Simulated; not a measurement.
# Scandium, beta-Sn type under r²SCAN: from relaxation to bulk modulus

Aim: take scandium in the beta-Sn type structure, relax it, solve it on a dense k-mesh, then scale the cell to 7 volumes from 88 to 112 % of the relaxed one and try a fit of the equation of state. The start is ferromagnetic. The k-meshes are 11×11×8 for the relaxation; 19×19×17 for the dense run; 13×13×12 for the volumes.

Method: DFT r2SCAN, plane waves (500 eV) with PAW, scalar-relativistic; PBE-made PAW files.

## Step 1: The system as given

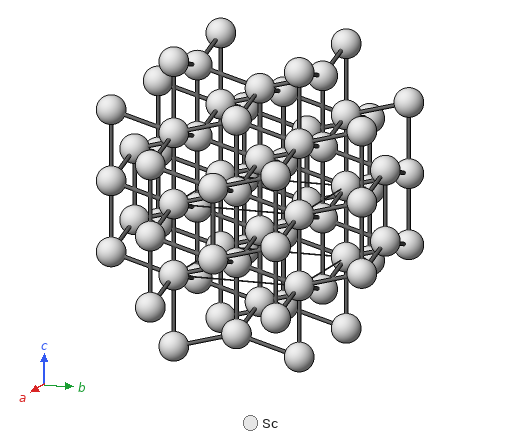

The structure, seen slightly off an axis (scandium white). 1×1×2 conventional cells are drawn; the run uses a primitive one. Any atoms on the faces are drawn again on the opposite ones, and bonded neighbours outside are added.

Structure file:

```
Sc
1.0
    -2.88612    2.88612    1.57582
     2.88612   -2.88612    1.57582
     2.88612    2.88612   -1.57582
Sc
2
Direct
  0.00000 0.00000 0.00000
  0.75000 0.25000 0.50000
```

Starting moments (μB): +1 ×2.

## Step 2: Relaxing cell and atoms

The input, input.yaml:

```yaml
crystal:
  lattice:
    - [-2.8861208363, 2.8861208363, 1.5758219766]
    - [2.8861208363, -2.8861208363, 1.5758219766]
    - [2.8861208363, 2.8861208363, -1.5758219766]
  atoms:
    - { symbol: Sc, position: [0.0, 0.0, 0.0], spin: 1.0 }
    - { symbol: Sc, position: [0.75, 0.25, 0.5], spin: 1.0 }
hamiltonian:
  xc: r2scan
  pseudopotentials:
    kind: paw
    paw:
      Sc: "pseudopotentials/Sc.paw"
basis:
  ecutwfc: 500
  fft_grid_basis: typed
kpoints:
  mp_grid: { grid: [11, 11, 8], shift: [0, 0, 0] }
magnetization:
  spin_polarized: true
scf:
  occupations: { method: fermi_dirac, width: 0.05 }
relax:
  max_steps: 60
  f_tol: 0.01
  cell: {}
```

Command:

```console
dft run input.yaml --threads 2 --pin off --max-ram 6144MiB --backend cpu --events-out ev --progress --plain --runs-dir out
```

The log of the run:

```text
Warning: crystal.symmetry: narrowed to the stabiliser of the k-point mesh — unitary ops 16 → 4; excluded 12 operations that carry a point of the 11×11×8 mesh (shift [0, 0, 0]) off the mesh (the run samples exactly the mesh kpoints.mp_grid names, as under crystal.symmetry.detect: false, and its converged state has the mesh's symmetry, not the crystal's; ε∞, the Born charges and the force constants of a linear response (`dielectric:` by the response, `phonons.method: dfpt`) are averaged over those of the crystal's operations that the state keeps within a tolerance, where `mesh_tensors`, `unaveraged_element` or `gamma_mean_max_change_ev_ang2` stands beside them; a row that `dielectric.field_direction` solves alone is averaged likewise, with nothing beside; a Γ-centred mesh of equal divisions is mapped onto itself by every operation and keeps the whole group, as does a half-shifted one under kpoints.further_shifts: images)
Warning: RAYON_NUM_THREADS=2 ignored (pool sized by the plan → 2); use --threads N
Engine: dft, aarch64-unknown-linux-gnu
Pseudopotentials: kind: paw
Pseudopotential: Sc, paw, valence charge 11, recommended cutoff 500 eV (meta_gga), <dir>
Functional definition: r2SCAN
  parameter k0 = 0.174
  parameter k1 = 0.065
  parameter a1 = 4.9479
  exchange = r2scan_x(k0 = k0, k1 = k1, a1 = a1)
  correlation = r2scan_c
Crystal: 2 atoms, lattice volume = 52.504 Å³
Basis set: ecut = 500 eV, 1301 PW (Γ), exchange–correlation on 128×128×128 points (64 copies of the dense FFT grid, shifted against one another)
Bands: 16, of which v1, the nominal top of the filled ones, is band 11 counted from 1 (10 counted from 0)
Symmetry: 4 space group operations
k-points: 270 of 968
Non-local potential: Sc, projectors of the file, l = 0: 3, l = 1: 2, l = 2: 3, l = 3: 1
PAW form: soft (Blöchl's): semilocal exchange-correlation on the pseudo side does not see the compensation charge
PAW frozen core: Sc, regenerated for the run's functional (the file was generated under x = pbe(κ = 0.804, μ = 0.2195149727645171), c = pbe(β = 0.06672455060314922))
PAW one-centre angular grid: Sc, 590 points (default); XC on 160 Gauss nodes
Initial density: superposition of atomic densities (chi_scale 0.1, normalization cell)
Starting moments: Σ|m| = 2 μB on 2 of 2 sites
Initial wavefunctions: pseudopotential atomic-orbital guess
Functional: x = r2scan, c = r2scan; τ floored in thin density (d = 2e-4 eV/Å³)
iter 1 solved again at ethr=2.34e-3 eV; its pass at ethr=3.10e-3 eV (dr2=5.14e-1 eV) is discarded
SCF iter   1: F=—  HF=-4280.060608 eV  |F-HF|=—  |Δ(HF+E_count)|=         —  Δρ=3.25e-2 (↑3.25e-2 ↓1.26e-2)  dr2=5.80e-1  dr2_τ=1.00e-2  dr2_m=2.04e-1  M=1.295 μB ∫|m|=1.295 μB  β_m=0.85  ethr=2.34e-3  ⟨swp⟩=2.0  Hψ=48924  notcnv=0
Mixer restart at iter 1: flushing history
preconditioner: auto → Kerker (q_TF=auto, 2.360 Å⁻¹)  [metal: Δε(μ)=0.003 eV  Ē_g=3.411 eV  σ=0.050 eV  W_gap=0.02  n_scr=16 (ndim 8)  ℏωp=12.6 eV  f_vac=0.000  D(μ)=2.89/eV (n_scr^D=36)]
spin=Collinear: Kerker preconditioning applied to the charge; magnetization (m = ρ↑ − ρ↓) channel mixes plain (no charge-response kernel on spin).
SCF iter   2: F=—  HF=-4280.231605 eV  |F-HF|=—  |Δ(HF+E_count)|=   1.71e-1  Δρ=1.27e-2 (↑1.27e-2 ↓7.13e-3)  dr2=2.90e-1  dr2_τ=5.18e-4  dr2_m=9.43e-3  M=1.269 μB ∫|m|=1.269 μB  β_m=0.95  ethr=2.34e-3  ⟨swp⟩=2.3  Hψ=13217  notcnv=0  κ⁻¹=1.0e0(r=1)
SCF iter   3: F=—  HF=-4280.356029 eV  |F-HF|=—  |Δ(HF+E_count)|=         —  Δρ=7.44e-3 (↑7.44e-3 ↓5.25e-3)  dr2=1.17e-1  dr2_τ=4.72e-4  dr2_m=3.96e-3  M=1.010 μB ∫|m|=1.025 μB  β_m=1.00  ethr=1.32e-3  ⟨swp⟩=2.3  Hψ=14278  notcnv=0  defer=5
Mixer restart at iter 3: flushing history
SCF iter   4: F=—  HF=-4280.352365 eV  |F-HF|=—  |Δ(HF+E_count)|=   3.66e-3  Δρ=5.58e-3 (↑5.58e-3 ↓4.45e-3)  dr2=8.07e-2  dr2_τ=2.24e-4  dr2_m=1.04e-3  M=0.898 μB ∫|m|=0.917 μB  β_m=0.30  ethr=5.34e-4  ⟨swp⟩=2.0  Hψ=11667  notcnv=0  defer=5  κ⁻¹=1.0e0(r=1)
SCF iter   5: F=—  HF=-4280.335327 eV  |F-HF|=—  |Δ(HF+E_count)|=   1.70e-2  Δρ=3.46e-3 (↑3.46e-3 ↓2.67e-3)  dr2=9.44e-3  dr2_τ=1.01e-4  dr2_m=2.18e-3  M=0.506 μB ∫|m|=0.541 μB  β_m=1.00  ethr=3.67e-4  ⟨swp⟩=2.9  Hψ=16668  notcnv=0  defer=5  κ⁻¹=3.7e-3(r=2)
SCF iter   6: F=—  HF=-4280.344818 eV  |F-HF|=—  |Δ(HF+E_count)|=   9.49e-3  Δρ=1.84e-3 (↑1.42e-3 ↓1.84e-3)  dr2=3.77e-3  dr2_τ=4.73e-5  dr2_m=6.58e-4  M=0.572 μB ∫|m|=0.579 μB  β_m=1.00  ethr=4.29e-5  ⟨swp⟩=2.7  Hψ=16621  notcnv=0  defer=5  κ⁻¹=2.6e-3(r=3)
SCF iter   7: F=—  HF=-4280.347747 eV  |F-HF|=—  |Δ(HF+E_count)|=   2.93e-3  Δρ=1.30e-3 (↑1.05e-3 ↓1.30e-3)  dr2=2.50e-4  dr2_τ=3.41e-5  dr2_m=5.68e-4  M=0.603 μB ∫|m|=0.603 μB  β_m=1.00  ethr=1.71e-5  ⟨swp⟩=2.5  Hψ=15144  notcnv=0  defer=5  κ⁻¹=1.3e-3(r=4)
SCF iter   8: F=—  HF=-4280.348920 eV  |F-HF|=—  |Δ(HF+E_count)|=   1.17e-3  Δρ=1.09e-3 (↑9.51e-4 ↓1.09e-3)  dr2=1.94e-4  dr2_τ=2.38e-5  dr2_m=4.10e-4  M=0.662 μB ∫|m|=0.662 μB  β_m=1.00  ethr=1.14e-6  ⟨swp⟩=2.0  Hψ=14314  notcnv=0  defer=5  κ⁻¹=2.0e-4(r=5)
SCF iter   9: F=—  HF=-4280.349505 eV  |F-HF|=—  |Δ(HF+E_count)|=   5.85e-4  Δρ=8.87e-4 (↑8.87e-4 ↓8.67e-4)  dr2=1.50e-4  dr2_τ=1.64e-5  dr2_m=2.92e-4  M=0.717 μB ∫|m|=0.717 μB  β_m=1.00  ethr=8.84e-7  ⟨swp⟩=2.0  Hψ=13852  notcnv=0  defer=5  κ⁻¹=5.9e-5(r=6)
SCF iter  10: F=—  HF=-4280.349757 eV  |F-HF|=—  |Δ(HF+E_count)|=   2.52e-4  Δρ=7.79e-4 (↑7.79e-4 ↓7.27e-4)  dr2=1.18e-4  dr2_τ=1.20e-5  dr2_m=2.18e-4  M=0.754 μB ∫|m|=0.754 μB  β_m=1.00  ethr=6.81e-7  ⟨swp⟩=2.5  Hψ=14797  notcnv=0  defer=5  κ⁻¹=1.3e-5(r=7)
SCF iter  11: F=—  HF=-4280.350751 eV  |F-HF|=—  |Δ(HF+E_count)|=   9.93e-4  Δρ=1.73e-4 (↑1.73e-4 ↓1.65e-4)  dr2=4.96e-5  dr2_τ=6.37e-7  dr2_m=2.37e-6  M=0.934 μB ∫|m|=0.934 μB  β_m=1.00  ethr=5.39e-7  ⟨swp⟩=3.0  Hψ=19163  notcnv=0  defer=5  κ⁻¹=2.4e-6(r=8)
SCF iter  12: F=—  HF=-4280.350758 eV  |F-HF|=—  |Δ(HF+E_count)|=   7.70e-6  Δρ=1.27e-4 (↑1.27e-4 ↓1.24e-4)  dr2=1.45e-5  dr2_τ=4.49e-7  dr2_m=2.54e-6  M=0.936 μB ∫|m|=0.936 μB  β_m=1.00  ethr=2.25e-7  ⟨swp⟩=2.4  Hψ=12997  notcnv=0  defer=5  κ⁻¹=2.8e-6(r=8)
SCF iter  13: F=—  HF=-4280.350774 eV  |F-HF|=—  |Δ(HF+E_count)|=   1.63e-5  Δρ=1.14e-4 (↑1.14e-4 ↓8.99e-5)  dr2=4.01e-6  dr2_τ=1.92e-7  dr2_m=3.33e-6  M=0.978 μB ∫|m|=0.978 μB  β_m=1.00  ethr=6.59e-8  ⟨swp⟩=2.9  Hψ=15919  notcnv=0  defer=5  κ⁻¹=3.4e-5(r=8)
SCF iter  14: F=—  HF=-4280.350791 eV  |F-HF|=—  |Δ(HF+E_count)|=   1.67e-5  Δρ=5.56e-5 (↑2.92e-5 ↓5.56e-5)  dr2=1.80e-6  dr2_τ=4.36e-8  dr2_m=5.19e-7  M=0.954 μB ∫|m|=0.955 μB  β_m=1.00  ethr=1.82e-8  ⟨swp⟩=3.0  Hψ=16044  notcnv=0  defer=5  κ⁻¹=1.0e-4(r=8)
SCF iter  15: F=—  HF=-4280.350794 eV  |F-HF|=—  |Δ(HF+E_count)|=   2.51e-6  Δρ=1.72e-5 (↑1.55e-5 ↓1.72e-5)  dr2=1.13e-7  dr2_τ=9.57e-9  dr2_m=6.61e-8  M=0.956 μB ∫|m|=0.957 μB  β_m=1.00  ethr=8.17e-9  ⟨swp⟩=2.2  Hψ=13528  notcnv=0  defer=5  κ⁻¹=4.0e-4(r=8)
SCF iter  16: F=—  HF=-4280.350794 eV  |F-HF|=—  |Δ(HF+E_count)|=   4.06e-7  Δρ=1.23e-5 (↑1.02e-5 ↓1.23e-5)  dr2=3.66e-8  dr2_τ=4.46e-9  dr2_m=4.07e-8  M=0.955 μB ∫|m|=0.956 μB  β_m=1.00  ethr=5.15e-10  ⟨swp⟩=2.0  Hψ=14964  notcnv=0  defer=5  κ⁻¹=7.8e-5(r=8)
SCF iter  17: F=—  HF=-4280.350794 eV  |F-HF|=—  |Δ(HF+E_count)|=   1.84e-7  Δρ=3.64e-6 (↑2.78e-6 ↓3.64e-6)  dr2=1.41e-8  dr2_τ=1.77e-10  dr2_m=6.25e-10  M=0.957 μB ∫|m|=0.957 μB  β_m=1.00  ethr=1.67e-10  ⟨swp⟩=2.3  Hψ=15219  notcnv=0  defer=5  κ⁻¹=2.7e-6(r=8)
SCF iter  18: F=—  HF=-4280.350794 eV  |F-HF|=—  |Δ(HF+E_count)|=   2.59e-8  Δρ=2.86e-6 (↑1.85e-6 ↓2.86e-6)  dr2=4.67e-9  dr2_τ=9.67e-11  dr2_m=1.49e-9  M=0.957 μB ∫|m|=0.958 μB  β_m=1.00  ethr=6.39e-11  ⟨swp⟩=2.1  Hψ=15053  notcnv=0  defer=5  κ⁻¹=1.5e-6(r=8)
SCF iter  19: F=—  HF=-4280.350794 eV  |F-HF|=—  |Δ(HF+E_count)|=   2.45e-8  Δρ=1.20e-6 (↑1.20e-6 ↓1.16e-6)  dr2=4.82e-10  dr2_τ=2.63e-11  dr2_m=4.95e-10  M=0.957 μB ∫|m|=0.957 μB  β_m=1.00  ethr=2.12e-11  ⟨swp⟩=1.0  Hψ=25801  notcnv=0  κ⁻¹=5.7e-6(r=8)
SCF iter  20: F=-4280.350794 eV  HF=-4280.350794 eV  |F-HF|=3.85e-9  |Δ(HF+E_count)|=   1.10e-9  Δρ=5.38e-7 (↑5.03e-7 ↓5.38e-7)  dr2=1.20e-10  dr2_τ=5.14e-12  dr2_m=7.82e-11  M=0.957 μB ∫|m|=0.958 μB  ethr=2.19e-12  ⟨swp⟩=3.0  Hψ=19741  notcnv=0
SCF 1 converged in 20 iterations: F = -4280.350794 eV  dr2 = 1.20e-10
relax step   1: F+E_penalty+E_count = -4280.35079399 eV  Δ(F+E_penalty+E_count) = +0.000e0 eV  max|allowed force component| = 2.777e-4 eV/Å  Δτ_max = 0.0000 Å  P = -2.774 GPa  Ω = 52.504 Å³  (20 SCF iters, dr2 threshold 1.00e-7 eV, accepted)
[... from here on, the SCF cycles and remarks between the steps are left out, and one step in 2 is shown ...]
relax step   2: F+E_penalty+E_count = -4280.38470153 eV  Δ(F+E_penalty+E_count) = -3.391e-2 eV  max|allowed force component| = 1.357e-3 eV/Å  Δτ_max = 0.0002 Å  P = +0.276 GPa  Ω = 48.795 Å³  energy of the carried Pulay correction = +1.977e-3 eV  (14 SCF iters, dr2 threshold 2.00e-7 eV, accepted)
relax step   4: F+E_penalty+E_count = -4280.38399405 eV  Δ(F+E_penalty+E_count) = +1.664e-3 eV  max|allowed force component| = 4.183e-4 eV/Å  Δτ_max = 0.0000 Å  P = -0.031 GPa  Ω = 49.004 Å³  stress off target by 6.27e-2 GPa  SCF on the basis re-selected at this cell (its energy is not comparable with the rows above)  (10 SCF iters)
relax step   6: F+E_penalty+E_count = -4280.38482274 eV  Δ(F+E_penalty+E_count) = -7.979e-4 eV  max|allowed force component| = 1.317e-2 eV/Å  Δτ_max = 0.0064 Å  P = +0.494 GPa  Ω = 48.466 Å³  energy of the carried Pulay correction = +3.039e-4 eV  (16 SCF iters, accepted)
relax step   8: F+E_penalty+E_count = -4280.43450265 eV  Δ(F+E_penalty+E_count) = -4.376e-2 eV  max|allowed force component| = 4.604e-2 eV/Å  Δτ_max = 0.0226 Å  P = +2.919 GPa  Ω = 46.467 Å³  energy of the carried Pulay correction = +1.420e-3 eV  (18 SCF iters, dr2 threshold 2.00e-7 eV, accepted)
relax step  10: F+E_penalty+E_count = -4280.64106743 eV  Δ(F+E_penalty+E_count) = -1.097e-1 eV  max|allowed force component| = 2.089e-2 eV/Å  Δτ_max = 0.0031 Å  P = +3.106 GPa  Ω = 47.038 Å³  energy of the carried Pulay correction = +1.125e-3 eV  (14 SCF iters, dr2 threshold 2.00e-7 eV, accepted)
relax step  12: F+E_penalty+E_count = -4280.86526807 eV  Δ(F+E_penalty+E_count) = -1.117e-1 eV  max|allowed force component| = 3.861e-2 eV/Å  Δτ_max = 0.0193 Å  P = +1.098 GPa  Ω = 48.364 Å³  energy of the carried Pulay correction = +4.135e-4 eV  (12 SCF iters, dr2 threshold 2.00e-7 eV, accepted)
relax step  14: F+E_penalty+E_count = -4280.94964992 eV  Δ(F+E_penalty+E_count) = -1.256e-2 eV  max|allowed force component| = 4.520e-2 eV/Å  Δτ_max = 0.0024 Å  P = -0.165 GPa  Ω = 49.518 Å³  energy of the carried Pulay correction = -1.822e-4 eV  (13 SCF iters, dr2 threshold 2.00e-7 eV, accepted)
relax step  16: F+E_penalty+E_count = -4280.95172747 eV  Δ(F+E_penalty+E_count) = -2.741e-5 eV  max|allowed force component| = 1.679e-4 eV/Å  Δτ_max = 0.0005 Å  P = -0.003 GPa  Ω = 49.375 Å³  energy of the carried Pulay correction = -1.125e-4 eV  (9 SCF iters, dr2 threshold 1.42e-8 eV, accepted)
relax step  18: F+E_penalty+E_count = -4280.96504584 eV  Δ(F+E_penalty+E_count) = -1.081e-3 eV  max|allowed force component| = 2.202e-4 eV/Å  Δτ_max = 0.0001 Å  P = +0.084 GPa  Ω = 49.572 Å³  energy of the carried Pulay correction = -1.066e-4 eV  (12 SCF iters, dr2 threshold 2.00e-7 eV, accepted)
relax step  20: F+E_penalty+E_count = -4280.96526617 eV  Δ(F+E_penalty+E_count) = -1.713e-4 eV  max|allowed force component| = 1.195e-4 eV/Å  Δτ_max = 0.0000 Å  P = -0.006 GPa  Ω = 49.672 Å³  stress off target by 1.21e-2 GPa  SCF on the basis re-selected at this cell (its energy is not comparable with the rows above)  (7 SCF iters)
[... 1 line left out ...]
SCF converged after 7 iterations
Stability not checked: this state was not tested for a lower state beside it, because the mixer in use, unlike msr1, does not test its closes by its own steps (another_mixer; see scf.mixing.algorithm and scf.lower_state_search)
Magnetization: -0.0001 μB (11.0000 up, 11.0000 down)
Absolute magnetization: 0.0001 μB (∫|ρ↑−ρ↓|, with the PAW one-centre terms)
Spin contamination: 0.0000 ħ² per cell (⟨S²⟩ above its minimum at these occupations)
Per-site moments (μB) at R_I (Å): [(-2.5533515530700168e-5, 1.2752117624091959), (-2.5533515530719833e-5, 1.2752117624091959)]
Free energy (F): -4280.965266 eV
Harris-Foulkes:  -4280.965266 eV  (|F-HF|=2.18e-11)
Internal energy: -4280.937396 eV  (E = F + TS)
E sigma→0 (E₀):  -4280.951331 eV
Entropy (-TS):   -0.027870 eV (-13.935 meV/atom)
Fermi energy:    9.313661 eV
--- Per-component energies (eV) ---
  E_band       = -363.388804
  E_kinetic    = 519.669065
  E_local      = -1686.902039  (includes V_loc(G=0)·N_el)
  E_nonlocal   = 163.734428
  E_hartree    = 573.153227
  E_xc         = -199.678173
  E_vxc        = -282.101329  (∫ρ·V_xc dr)
  E_paw        = -1927.847577  (= ΣΔE_a)
  E_vpaw       = -242.645341  (= ΣTr[D̂ρ^β])
  E_aug_tail   = 0.000010  (compensation charges beyond the density's cutoff)
  E_vtau       = 18.549962  (kinetic-family band-sum trace: ∫τ·v_τ [+ j·A + Jᵃ·Aᵃ] dr)
  E_ewald      = -1722.589353
  E_core_change = -0.476984  (= ΣΔE_core)
  E_smearing   = -0.027870  (= −TS)
  E_closure    = 0.000000  (closes the sum)
  Σ components = -4280.965266   (vs F -4280.965266, Δ=0.00e0)
--- Forces (eV/Å), atoms counted from 1 ---
  atom   1  Sc    -0.00011948     0.00011948    -0.00000000
  atom   2  Sc     0.00011948    -0.00011948     0.00000000
  max |Σ_I F_I| component: 0.00e0 eV/Å
--- Stress (GPa, compression-positive) ---
       -0.005876       0.006218      -0.002283
        0.006218      -0.005876      -0.002283
       -0.002283      -0.002283      -0.005853
  P = ⅓ Tr σ = -0.0059 GPa (-0.059 kbar)
--- Relaxed structure (17 steps of the walk, 17 accepted, 3 SCFs on fresh bases) ---
  F+E_penalty+E_count = -4280.96526617 eV   max|allowed force component| = 1.195e-4 eV/Å   (the final SCF, on the basis selected at the relaxed cell)
  cell:  # Å, volume = 49.6716 Å³
    - [-3.7734406240321854, 3.773877073085522, 1.5457111963535792]
    - [3.773877073085522, -3.7734406240321854, 1.5457111963535792]
    - [2.128691905504858, 2.128691905504858, -1.5449118391130268]
  atoms:
    - { symbol: Sc, position: [3.2819600717208695e-5, -3.281960071720989e-5, -1.199398589679992e-18] }
    - { symbol: Sc, position: [0.7499671803992827, 0.25003281960071727, 0.4999999999999999] }
```

Run time: 13 min. Hardware: 2 threads of Arm Neoverse V1, shared host; peak memory 0.94 GiB.

Step by step:

| step | energy change (meV/atom) | largest force (eV/Å) | pressure (GPa) | volume (Å³/atom) |
| --- | --- | --- | --- | --- |
| 1 | 0.00 | 0.0003 | -2.77 | 26.252 |
| 2 | -16.95 | 0.0014 | 0.28 | 24.398 |
| 3 | -17.43 | 0.0004 | -0.01 | 24.502 |
| 4 | -16.60 | 0.0004 | -0.03 | 24.502 |
| 5 | -16.62 | 0.0012 | 0.00 | 24.486 |
| 6 | -17.01 | 0.0132 | 0.49 | 24.233 |
| 7 | -19.97 | 0.0450 | 1.84 | 23.604 |
| 8 | -41.85 | 0.0460 | 2.92 | 23.234 |
| 9 | -90.27 | 0.0276 | 3.62 | 23.186 |
| 10 | -145.14 | 0.0209 | 3.11 | 23.519 |
| 11 | -201.39 | 0.0505 | 0.96 | 24.350 |
| 12 | -257.24 | 0.0386 | 1.10 | 24.182 |
| 13 | -293.15 | 0.0083 | 0.54 | 24.424 |
| 14 | -299.43 | 0.0452 | -0.17 | 24.759 |
| 15 | -300.45 | 0.0003 | -0.02 | 24.698 |
| 16 | -300.47 | 0.0002 | 0.00 | 24.688 |
| 17 | -306.59 | 0.0001 | 0.25 | 24.688 |
| 18 | -307.13 | 0.0002 | 0.08 | 24.786 |
| 19 | -307.15 | 0.0001 | -0.01 | 24.836 |
| 20 | -307.24 | 0.0001 | -0.01 | 24.836 |

Steps that repeat a cell are solved on a basis chosen anew, so their changes of energy are no gain of the relaxation.

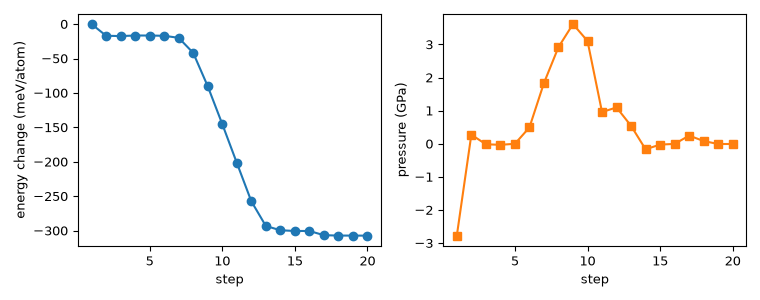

Energy and pressure over the accepted steps.

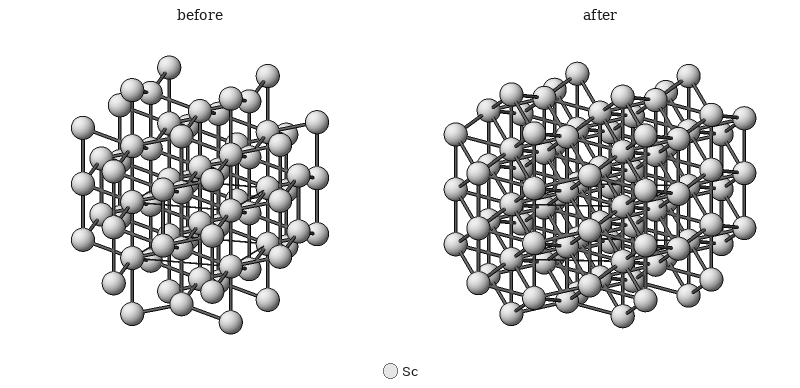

The structure before (left) and after (right), drawn at the same scale. The cells drawn are those of the first picture.

Changes in the cell that was computed:

|  | before | after | change |
| --- | --- | --- | --- |
| a (Å) | 4.375 | 5.556 | +27.0 % |
| b (Å) | 4.375 | 5.556 | +27.0 % |
| c (Å) | 4.375 | 3.384 | -22.7 % |
| α (°) | 97.45 | 97.29 | -0.2 % |
| β (°) | 97.45 | 97.29 | -0.2 % |
| γ (°) | 137.78 | 147.69 | +7.2 % |
| volume (Å³/atom) | 26.252 | 24.836 | -5.4 % |
| shortest distance (Å) | 2.992 | 3.091 | +3.3 % |
| space group (spins left aside) | I4_1/amd | Fddd | changed |

## Step 3: The energy on a finer k-mesh

The input, input.yaml:

```yaml
crystal:
  lattice:
    - [-3.773440624, 3.7738770731, 1.5457111964]
    - [3.7738770731, -3.773440624, 1.5457111964]
    - [2.1286919055, 2.1286919055, -1.5449118391]
  atoms:
    - { symbol: Sc, position: [3.28196e-05, 0.9999671804, 1.0], spin: 1.0 }
    - { symbol: Sc, position: [0.7499671804, 0.2500328196, 0.5], spin: 1.0 }
hamiltonian:
  xc: r2scan
  pseudopotentials:
    kind: paw
    paw:
      Sc: "pseudopotentials/Sc.paw"
basis:
  ecutwfc: 500
  fft_grid_basis: typed
kpoints:
  mp_grid: { grid: [19, 19, 17], shift: [0, 0, 0] }
magnetization:
  spin_polarized: true
scf:
  occupations: { method: fermi_dirac, width: 0.05 }
```

Command:

```console
dft run input.yaml --threads 2 --pin off --max-ram 6144MiB --backend cpu --events-out ev --progress --plain --runs-dir out
```

The log of the run, shortened:

```text
Warning: RAYON_NUM_THREADS=2 ignored (pool sized by the plan → 2); use --threads N
[...]
[... 3 set-up lines as earlier in the session ...]
[...]
Crystal: 2 atoms, lattice volume = 49.672 Å³
Basis set: ecut = 500 eV, 1253 PW (Γ), exchange–correlation on 180×180×100 points (64 copies of the dense FFT grid, shifted against one another)
Bands: 16, of which v1, the nominal top of the filled ones, is band 11 counted from 1 (10 counted from 0)
[... 1 set-up line as earlier in the session ...]
[...]
WARN: the starting moments were not kept: the SCF closed with an absolute magnetisation of 2.0e-5 μB, where they sum to 2 μB in size (2 sites). That is at most 0.1 of that sum. Measured as dr2_m measures the in/out step, that magnetisation stands 2.9e-11 eV from none, at or under the [...]
this state was not tested for a lower state beside it, because the mixer in use, unlike msr1, does not test its closes by its own steps (another_mixer; see scf.mixing.algorithm and scf.lower_state_search)
SCF converged after 24 iterations
Magnetization: -0.0000 μB (11.0000 up, 11.0000 down)
Absolute magnetization: 0.0000 μB (∫|ρ↑−ρ↓|, with the PAW one-centre terms)
Spin contamination: 0.0000 ħ² per cell (⟨S²⟩ above its minimum at these occupations)
Per-site moments (μB) at R_I (Å): [(-1.7083531140437706e-6, 1.2752117624474983), (-1.70835311405792e-6, 1.2752117624474983)]
Free energy (F): -4280.964094 eV
[...]
E sigma→0 (E₀):  -4280.949588 eV
Entropy (-TS):   -0.029012 eV (-14.506 meV/atom)
Fermi energy:    9.314044 eV
[...]
```

Run time: 6.2 min. Hardware: 2 threads of Arm Neoverse V1, shared host; peak memory 2.6 GiB.

(Continued in part 2 of 2.)
